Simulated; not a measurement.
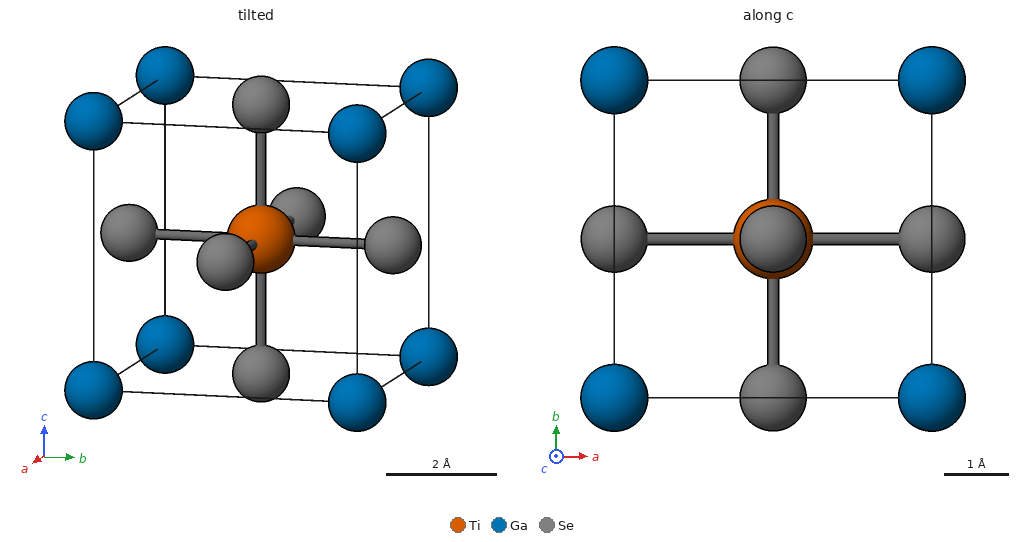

An orthographic ball-and-stick view of the structure, slightly off an axis and along the c axis. The edges of the conventional unit cell are marked. Cell: a = 4.99 Å, b = 4.99 Å, c = 4.99 Å, α = 90.00°, β = 90.00°, γ = 90.00°.

Its origin is a structure type filled with these elements by a generator (whether the compound takes this form wasn't checked). Earlier steps of the study, as a rule a relaxation of our own, may have changed the cell and positions, so they can lie some per cent off the listed ones. A calculation with the program used it as input.

### Summary of the structure:

Chemical formula TiGaSe3. The space group is Pm-3m (No. 221); the lattice is primitive cubic. This arrangement goes by the name cubic perovskite with the larger cation on the octahedral site (an inverted filling). Content of the cell: 1 Ti, 1 Ga, 3 Se (Z = 1). The Ti atoms are each bonded to six Se in an octahedral arrangement at about 2.5 Å. The coordination shell of Se holds two Ti in a linear arrangement at about 2.5 Å. The bonds build a three-dimensional framework; Ga atoms get no bond from the drawing's distance rule.

Results below were computed with DFT PBE, scalar-relativistic, plane waves, PAW; the settings were a basis cut at 420 eV, k-points on an 8×8×8 grid, Gaussian smearing of 0.1 eV, no spin polarisation.

### What is the band gap, if any?

A metal: bands cross the Fermi level.

### State the Bader charges by element.

Ti +1.60 e; Ga +0.62 e; Se -0.74 e.

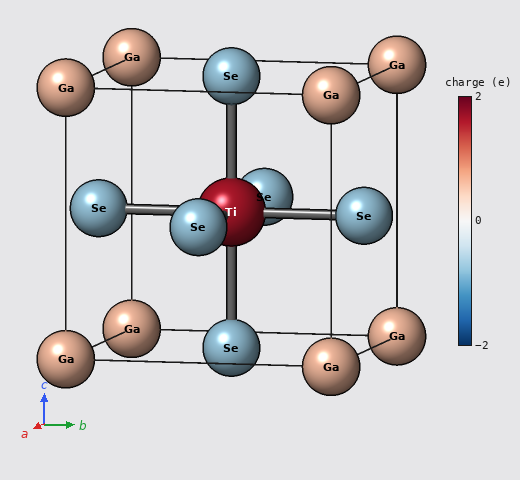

The atoms coloured by those charges. The run's cell of 5 atoms is drawn.

### Are forces and stress small enough to call this relaxed?

Yes. All forces vanish to within 0.01 eV/Å. The pressure is 0.0 GPa, close to zero.

Time and hardware: the PBE single point behind this (5 atoms in its input) took 49 s (wall time) on one thread of Intel Xeon Gold 6455B (Sapphire Rapids), with a peak memory of 0.62 GiB. Command: `dft run input.yaml --threads 1 --pin off --max-ram 2560MiB --backend cpu --events-out ev --progress --plain --runs-dir out`. The host was shared, and the program was a development build.
